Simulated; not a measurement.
PaCoSi: geometry relaxation (part 1 of 2)

- system: PaCoSi (P-6m2, 3 atoms in the cell)
- method: DFT PBEsol, scalar-relativistic, plane waves, PAW, spin-polarised

The structure was built on a prototype by a generator; it need not be a known phase. It belongs to a series of runs on one base structure; here: volume × 0.980. Figures and captions count atoms from 1; the log counts them from 0 in places.

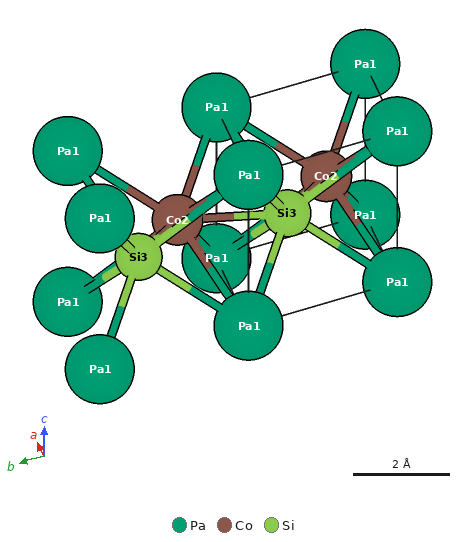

Fig. 1: The structure as given in the input (ball-and-stick view of the cell of the calculation, repeated 1 × 2 × 1, seen at an oblique angle; atoms are numbered from 1 in the order of the input). Near neighbours in the crystal (not all of them lie inside the picture): Pa has 6 Co at 2.89 Å and 6 Si at 2.89 Å; Co has 6 Pa at 2.89 Å and 3 Si at 2.34 Å; Si has 3 Co at 2.34 Å and 6 Pa at 2.89 Å.

Input file
```yaml
crystal:
  lattice:
    - [4.0615332519, 0.0, 0.0]
    - [-2.0307666259, 3.5173909745, 0.0]
    - [0.0, 0.0, 3.3941125407]
  atoms:
    - { symbol: Pa, position: [0.0, 0.0, 0.0], spin: 0.05 }
    - { symbol: Co, position: [0.6666666667, 0.3333333333, 0.5], spin: 0.05 }
    - { symbol: Si, position: [0.3333333333, 0.6666666667, 0.5] }
basis:
  ecutwfc: 420
  ecutrho_ratio: 4
kpoints:
  mp_grid: { grid: [10, 10, 10] }
hamiltonian:
  xc: pbesol
scf:
  occupations: { method: gaussian, width: 0.05 }
output:
  forces: true
  stress: true
  eigenvalues: true
  populations: true
magnetization:
  spin_polarized: true
relax:
  f_tol: 0.01
  max_steps: 40
  cell: { stress_tol: 0.1, fix: [volume] }
```

Launched with:
```bash
dft run input.yaml --threads 4 --pin off --max-ram 4096MiB --backend cpu --events-out ev --progress --plain --runs-dir out
```

Log
```
Warning: where an SCF of this run starts from atoms to list the orders of its open shells, Pa (site 0, from 0) starts with 1.24 μB on its 5f shell, in the place of the 0.05 μB that the deck gives it: an open f shell starts with all that it can hold by Hund's first rule. To start from spheres of the given moment, type scf.initial_density.shell_occupations: []
Pa: projections on atomic orbitals take those of the free atom [Xe 4f14 5d10] 5f2 6s2 6p6 6d1 7s2, of charge +0.00 (hamiltonian.pseudopotentials.projection_atoms); the dataset's partial waves leave at most 6.5e-5 of an orbital's norm unspanned inside its sphere
band count auto-derived: 27 (N_el = 34.0; filled up to band 17; 22 by the electrons, moments and atoms)
Engine: dft, aarch64-unknown-linux-gnu
Pseudopotentials: kind: paw
Pseudopotential: Pa, paw, valence charge 13, recommended cutoff 420 eV (normal), Pa.paw
Pseudopotential: Co, paw, valence charge 17, recommended cutoff 420 eV (normal), Co.paw
Pseudopotential: Si, paw, valence charge 4, recommended cutoff 420 eV (normal), Si.paw
Functional definition: PBEsol
  exchange = pbesol_x
  correlation = pbesol_c
Crystal: 3 atoms, lattice volume = 48.488 Å³
Basis set: ecut = 420 eV, 935 PW (Γ), exchange–correlation on 60×60×48 points (8 copies of the dense FFT grid, shifted against one another)
Bands: 27, of which v1, the nominal top of the filled ones, is band 17 counted from 1 (16 counted from 0)
Symmetry: 12 space group operations
Space group: P-6m2 (ITA 187), of the structure as read, at distance tolerance 3.6e-5 Å
Magnetic group: BNS 187.209 (UNI 1439), of the structure as read, at distance tolerance 3.6e-5 Å
k-points: 84 of 1000 (time reversal used)
Non-local potential: Pa, projectors of the file, l = 0: 3, l = 1: 2, l = 2: 2, l = 3: 3
Non-local potential: Co, projectors of the file, l = 0: 3, l = 1: 2, l = 2: 3, l = 3: 1
Non-local potential: Si, projectors of the file, l = 0: 2, l = 1: 2, l = 2: 2
PAW form: soft (Blöchl's): semilocal exchange-correlation on the pseudo side does not see the compensation charge
PAW frozen core: Pa, regenerated for the run's functional, and the local potential with it (the file was generated under x = pbe(κ = 0.804, μ = 0.2195149727645171), c = pbe(β = 0.06672455060314922))
PAW frozen core: Co, regenerated for the run's functional, and the local potential with it (the file was generated under x = pbe(κ = 0.804, μ = 0.2195149727645171), c = pbe(β = 0.06672455060314922))
PAW frozen core: Si, regenerated for the run's functional, and the local potential with it (the file was generated under x = pbe(κ = 0.804, μ = 0.2195149727645171), c = pbe(β = 0.06672455060314922))
PAW one-centre angular grid: Pa, 590 points (default); XC on 64 Gauss nodes
PAW one-centre angular grid: Co, 590 points (default); XC on 64 Gauss nodes
PAW one-centre angular grid: Si, 110 points (default); XC on 64 Gauss nodes
Initial density: superposition of atomic densities (chi_scale 0.1, normalization cell)
Starting moments: Σ|m| = 0.1 μB on 2 of 3 sites
Initial wavefunctions: pseudopotential atomic-orbital guess
Functional: x = pbesol(κ = 0.804, μ = 0.12345679012345678), c = pbesol(β = 0.046)
SCF iter   1: F=—  HF=-19183.460597 eV  |F-HF|=—  |Δ(HF+E_count)|=         —  Δρ=7.12e-2 (↑7.12e-2 ↓4.49e-2)  dr2=2.68e0  dr2_m=7.68e-1  M=0.101 μB ∫|m|=0.134 μB  β_m=0.30  ethr=3.10e-3  ⟨swp⟩=5.6  Hψ=19125  notcnv=0  defer=2
Mixer restart at iter 1: flushing history
preconditioner: auto → none  [metal: Δε(μ)=0.004 eV  Ē_g=8.946 eV  σ=0.050 eV  W_gap=0.04  n_scr=8 (ndim 8)  ℏωp=26.1 eV  f_vac=0.000  D(μ)=2.01/eV (n_scr^D=20)  sad-step TF]
SCF iter   2: F=—  HF=-19182.428206 eV  |F-HF|=—  |Δ(HF+E_count)|=    1.03e0  Δρ=4.61e-2 (↑4.61e-2 ↓2.15e-2)  dr2=1.35e0  dr2_m=3.83e-1  M=0.111 μB ∫|m|=0.133 μB  β_m=0.40  ethr=3.10e-3  ⟨swp⟩=2.0  Hψ=8427  notcnv=0  defer=326
SCF iter   3: F=—  HF=-19183.065467 eV  |F-HF|=—  |Δ(HF+E_count)|=   6.37e-1  Δρ=2.37e-2 (↑2.37e-2 ↓2.11e-2)  dr2=1.87e-1  dr2_m=1.53e-1  M=0.078 μB ∫|m|=0.094 μB  β_m=0.45  ethr=3.10e-3  ⟨swp⟩=3.6  Hψ=9136  notcnv=0  defer=326
SCF iter   4: F=—  HF=-19183.258913 eV  |F-HF|=—  |Δ(HF+E_count)|=         —  Δρ=8.52e-3 (↑7.61e-3 ↓8.52e-3)  dr2=4.92e-2  dr2_m=1.80e-2  M=0.053 μB ∫|m|=0.061 μB  β_m=0.45  ethr=5.50e-4  ⟨swp⟩=2.2  Hψ=7292  notcnv=0  defer=301
Mixer restart at iter 4: flushing history
SCF iter   5: F=—  HF=-19183.395762 eV  |F-HF|=—  |Δ(HF+E_count)|=   1.37e-1  Δρ=6.01e-3 (↑6.01e-3 ↓5.38e-3)  dr2=2.00e-2  dr2_m=6.55e-3  M=0.039 μB ∫|m|=0.044 μB  β_m=0.44  ethr=1.45e-4  ⟨swp⟩=2.1  Hψ=7412  notcnv=0  defer=301
SCF iter   6: F=—  HF=-19183.384150 eV  |F-HF|=—  |Δ(HF+E_count)|=   1.16e-2  Δρ=8.66e-3 (↑7.44e-3 ↓8.66e-3)  dr2=9.19e-2  dr2_m=3.03e-3  M=0.032 μB ∫|m|=0.036 μB  β_m=0.18  ethr=5.89e-5  ⟨swp⟩=2.0  Hψ=9990  notcnv=0  defer=300  recentre
SCF iter   7: F=—  HF=-19183.419611 eV  |F-HF|=—  |Δ(HF+E_count)|=   3.55e-2  Δρ=2.45e-3 (↑1.86e-3 ↓2.45e-3)  dr2=1.26e-3  dr2_m=1.80e-3  M=0.026 μB ∫|m|=0.030 μB  β_m=0.35  ethr=5.89e-5  ⟨swp⟩=2.0  Hψ=7580  notcnv=0  defer=300
SCF iter   8: F=—  HF=-19183.444703 eV  |F-HF|=—  |Δ(HF+E_count)|=   2.51e-2  Δρ=5.22e-4 (↑5.22e-4 ↓3.63e-4)  dr2=2.20e-4  dr2_m=1.24e-5  M=0.007 μB ∫|m|=0.011 μB  β_m=0.49  ethr=3.71e-6  ⟨swp⟩=2.1  Hψ=8935  notcnv=0  defer=300
SCF iter   9: F=—  HF=-19183.445554 eV  |F-HF|=—  |Δ(HF+E_count)|=   8.51e-4  Δρ=2.02e-4 (↑1.65e-4 ↓2.02e-4)  dr2=4.64e-5  dr2_m=3.23e-6  M=0.004 μB ∫|m|=0.006 μB  β_m=0.58  ethr=6.46e-7  ⟨swp⟩=2.0  Hψ=7709  notcnv=0  defer=300
SCF iter  10: F=—  HF=-19183.445886 eV  |F-HF|=—  |Δ(HF+E_count)|=   3.33e-4  Δρ=2.34e-4 (↑1.48e-4 ↓2.34e-4)  dr2=6.04e-5  dr2_m=1.57e-6  M=0.002 μB ∫|m|=0.004 μB  β_m=0.58  ethr=1.37e-7  ⟨swp⟩=2.0  Hψ=6735  notcnv=0  defer=300
SCF iter  11: F=—  HF=-19183.446116 eV  |F-HF|=—  |Δ(HF+E_count)|=   2.30e-4  Δρ=1.53e-4 (↑9.76e-5 ↓1.53e-4)  dr2=2.61e-5  dr2_m=3.71e-7  M=0.000 μB ∫|m|=0.001 μB  β_m=0.79  ethr=1.37e-7  ⟨swp⟩=2.0  Hψ=6741  notcnv=0  defer=300
SCF iter  12: F=—  HF=-19183.446156 eV  |F-HF|=—  |Δ(HF+E_count)|=   4.03e-5  Δρ=2.84e-5 (↑2.00e-5 ↓2.84e-5)  dr2=1.08e-6  dr2_m=5.13e-8  M=-0.000 μB ∫|m|=0.000 μB  β_m=0.87  ethr=7.68e-8  ⟨swp⟩=2.0  Hψ=6734  notcnv=0  defer=300
SCF iter  13: F=—  HF=-19183.446158 eV  |F-HF|=—  |Δ(HF+E_count)|=   1.54e-6  Δρ=7.68e-6 (↑5.17e-6 ↓7.68e-6)  dr2=6.40e-8  dr2_m=1.04e-8  M=-0.000 μB ∫|m|=0.000 μB  β_m=0.85  ethr=3.18e-9  ⟨swp⟩=2.0  Hψ=6746  notcnv=0  defer=300
SCF iter  14: F=—  HF=-19183.446158 eV  |F-HF|=—  |Δ(HF+E_count)|=   3.04e-8  Δρ=4.78e-6 (↑4.78e-6 ↓4.19e-6)  dr2=3.11e-8  dr2_m=1.74e-9  M=-0.000 μB ∫|m|=0.000 μB  β_m=0.78  ethr=1.88e-10  ⟨swp⟩=2.0  Hψ=6746  notcnv=0  defer=300
SCF iter  15: F=—  HF=-19183.446158 eV  |F-HF|=—  |Δ(HF+E_count)|=   4.64e-8  Δρ=4.18e-6 (↑4.18e-6 ↓2.72e-6)  dr2=1.77e-8  dr2_m=1.16e-9  M=-0.000 μB ∫|m|=0.000 μB  β_m=0.71  ethr=9.13e-11  ⟨swp⟩=2.0  Hψ=6738  notcnv=0  defer=300
iter 16 did not close the SCF: its close was put off for a magnetic moment that had not settled (scf_convergence_deferred on its scf_iter line)
SCF iter  16: F=-19183.446158 eV  HF=-19183.446158 eV  |F-HF|=8.08e-9  |Δ(HF+E_count)|=   8.99e-9  Δρ=2.91e-6 (↑2.30e-6 ↓2.91e-6)  dr2=9.79e-9  dr2_m=2.72e-10  M=-0.000 μB ∫|m|=0.000 μB  β_m=0.84  ethr=5.20e-11  ⟨swp⟩=8.1  Hψ=17705  notcnv=0
iter 17 did not close the SCF: its close was put off for a magnetic moment that had not settled (scf_convergence_deferred on its scf_iter line)
SCF iter  17: F=-19183.446158 eV  HF=-19183.446158 eV  |F-HF|=2.14e-8  |Δ(HF+E_count)|=  9.68e-10  Δρ=3.56e-6 (↑3.56e-6 ↓3.05e-6)  dr2=2.33e-8  dr2_m=5.42e-11  M=-0.000 μB ∫|m|=0.000 μB  β_m=0.75  ethr=2.88e-11  ⟨swp⟩=2.0  Hψ=11052  notcnv=0
SCF iter  18: F=-19183.446158 eV  HF=-19183.446158 eV  |F-HF|=1.71e-9  |Δ(HF+E_count)|=   1.13e-9  Δρ=9.72e-7 (↑9.72e-7 ↓7.16e-7)  dr2=2.03e-9  dr2_m=1.70e-11  M=-0.000 μB ∫|m|=0.000 μB  ethr=2.88e-11  ⟨swp⟩=1.3  Hψ=9822  notcnv=0
WARN: the starting moments were not kept: the SCF closed with an absolute magnetisation of 1.5e-5 μB, where they sum to 0.1 μB in size (2 sites). That is at most 0.1 of that sum. Measured as dr2_m measures the in/out step, that magnetisation stands 6.3e-11 eV from none, at or under the dr2_threshold of 1.0e-7 eV: it is no larger than a step whose dr2_m would equal this threshold. The system may hold no moment; this SCF shows only that its start led to no more than that. To try another start: raise the starting moments (crystal.atoms[].spin, magnetization.per_species, magnetization.initial_magnetization, or on a non-collinear deck that types none of these the spinor_matrix: blocks that start its atoms; where the total moment is fixed, keep their sum and leave initial_magnetization as it is; typed ones take the place of any that the run laid by itself, positive ones on a crystal's lanthanoids without a Hubbard term where scf.initial_density.shell_occupations: [] is typed) or, if the notice of its spin-set hold's release reads "site moments contracting" or "site moments show no strong build", lengthen the hold (scf.mixing.spin_hold: { on: { confirm: 4 } }). Each may lead to a state that holds a moment. A second SCF, from the converged charge density, with the starting moments and any scf.initial_density.shell_occupations laid on it anew, would have followed, and was not run: the deck does not ask for one (magnetization.retry_lost_moments is false, the default). To let it run, set magnetization.retry_lost_moments: true and run the deck again, where that key's refused combinations let it; where memory then withholds it, that run's warning says so.
SCF 1 converged in 18 iterations: F = -19183.446158 eV  dr2 = 2.03e-9
  greatest PAW one-centre occupation: 1.000 electrons in one spin orbital (limit 2), on the Co atom at site 1 (counted from 0), in its partial waves of l = 1
relax step   1: F+E_penalty+E_count = -19183.44615786 eV  Δ(F+E_penalty+E_count) = +0.000e0 eV  max|allowed force component| = 8.943e-17 eV/Å  Δτ_max = 0.0000 Å  P = +3.660 GPa  Ω = 48.488 Å³  fix = [volume]  reactions: volume +3.660 GPa  (18 SCF iters, dr2 threshold 1.00e-7 eV, accepted)
Initial density: handed on by an earlier stage of this run
Starting moments: Σ|m| = 0.1 μB on 2 of 3 sites; this step starts from the density that it was given
Initial wavefunctions: those handed on with the density
iter 1 solved again at ethr=7.76e-7 eV; its pass at ethr=3.10e-3 eV (dr2=2.64e-4 eV) is discarded
SCF iter   1: F=—  HF=-19183.447480 eV  |F-HF|=—  |Δ(HF+E_count)|=         —  Δρ=3.98e-4 (↑3.92e-4 ↓3.98e-4)  dr2=3.29e-4  dr2_m=7.26e-8  M=0.000 μB ∫|m|=0.000 μB  β_m=0.65  ethr=7.76e-7  ⟨swp⟩=2.5  Hψ=23202  notcnv=0
preconditioner: auto → none  [metal: Δε(μ)=0.015 eV  Ē_g=8.703 eV  σ=0.050 eV  W_gap=0.16  n_scr=8 (ndim 8)  ℏωp=26.1 eV  f_vac=0.000  D(μ)=2.81/eV (n_scr^D=26)]
SCF iter   2: F=—  HF=-19183.447400 eV  |F-HF|=—  |Δ(HF+E_count)|=   7.99e-5  Δρ=4.29e-4 (↑4.29e-4 ↓4.28e-4)  dr2=2.54e-4  dr2_m=1.24e-8  M=0.000 μB ∫|m|=0.000 μB  β_m=0.35  ethr=7.76e-7  ⟨swp⟩=2.0  Hψ=7255  notcnv=0
SCF iter   3: F=—  HF=-19183.447392 eV  |F-HF|=—  |Δ(HF+E_count)|=   7.88e-6  Δρ=1.00e-4 (↑9.89e-5 ↓1.00e-4)  dr2=9.77e-6  dr2_m=1.48e-8  M=0.000 μB ∫|m|=0.000 μB  β_m=0.37  ethr=7.47e-7  ⟨swp⟩=2.0  Hψ=6000  notcnv=0
SCF iter   4: F=—  HF=-19183.447392 eV  |F-HF|=—  |Δ(HF+E_count)|=   1.63e-7  Δρ=5.08e-5 (↑5.08e-5 ↓5.08e-5)  dr2=3.06e-6  dr2_m=4.82e-9  M=0.000 μB ∫|m|=0.000 μB  β_m=0.44  ethr=2.87e-8  ⟨swp⟩=2.2  Hψ=5949  notcnv=0
SCF iter   5: F=—  HF=-19183.447401 eV  |F-HF|=—  |Δ(HF+E_count)|=   8.55e-6  Δρ=2.42e-5 (↑2.42e-5 ↓2.39e-5)  dr2=8.98e-7  dr2_m=6.67e-10  M=0.000 μB ∫|m|=0.000 μB  β_m=0.61  ethr=9.01e-9  ⟨swp⟩=2.0  Hψ=6058  notcnv=0
SCF iter   6: F=—  HF=-19183.447406 eV  |F-HF|=—  |Δ(HF+E_count)|=   5.27e-6  Δρ=2.11e-5 (↑2.11e-5 ↓2.10e-5)  dr2=8.76e-7  dr2_m=2.58e-11  M=0.000 μB ∫|m|=0.000 μB  β_m=0.66  ethr=2.64e-9  ⟨swp⟩=2.0  Hψ=6417  notcnv=0
SCF iter   7: F=—  HF=-19183.447409 eV  |F-HF|=—  |Δ(HF+E_count)|=   2.66e-6  Δρ=8.20e-6 (↑8.20e-6 ↓8.12e-6)  dr2=1.47e-7  dr2_m=7.00e-12  M=0.000 μB ∫|m|=0.000 μB  β_m=0.79  ethr=2.58e-9  ⟨swp⟩=2.0  Hψ=6576  notcnv=0
SCF iter   8: F=—  HF=-19183.447409 eV  |F-HF|=—  |Δ(HF+E_count)|=   6.18e-7  Δρ=1.47e-6 (↑1.47e-6 ↓1.47e-6)  dr2=6.06e-9  dr2_m=3.57e-12  M=-0.000 μB ∫|m|=0.000 μB  β_m=0.82  ethr=4.32e-10  ⟨swp⟩=2.1  Hψ=7428  notcnv=0
SCF iter   9: F=-19183.447409 eV  HF=-19183.447409 eV  |F-HF|=1.28e-7  |Δ(HF+E_count)|=   3.29e-8  Δρ=7.76e-6 (↑7.76e-6 ↓7.75e-6)  dr2=1.44e-7  dr2_m=2.13e-13  M=-0.000 μB ∫|m|=0.000 μB  ethr=1.78e-11  ⟨swp⟩=1.5  Hψ=12105  notcnv=0
the starting moments were not kept: the SCF closed with an absolute magnetisation of 5.4e-7 μB, where they sum to 0.1 μB in size (2 sites). That is at most 0.1 of that sum. Measured as dr2_m measures the in/out step, that magnetisation stands 4.8e-14 eV from none, at or under the dr2_threshold of 3.0e-7 eV: it is no larger than a step whose dr2_m would equal this threshold.
SCF 2 converged in 9 iterations: F = -19183.447409 eV  dr2 = 1.44e-7
relax step   2: F+E_penalty+E_count = -19183.44740931 eV  Δ(F+E_penalty+E_count) = -1.251e-3 eV  max|allowed force component| = 1.604e-16 eV/Å  Δτ_max = 0.0000 Å  P = +3.380 GPa  Ω = 48.488 Å³  energy of the carried Pulay correction = +4.361e-6 eV  fix = [volume]  reactions: volume +3.380 GPa  (9 SCF iters, dr2 threshold 3.00e-7 eV, accepted)
iter 1 solved again at ethr=3.05e-7 eV; its pass at ethr=3.10e-3 eV (dr2=1.04e-4 eV) is discarded
```
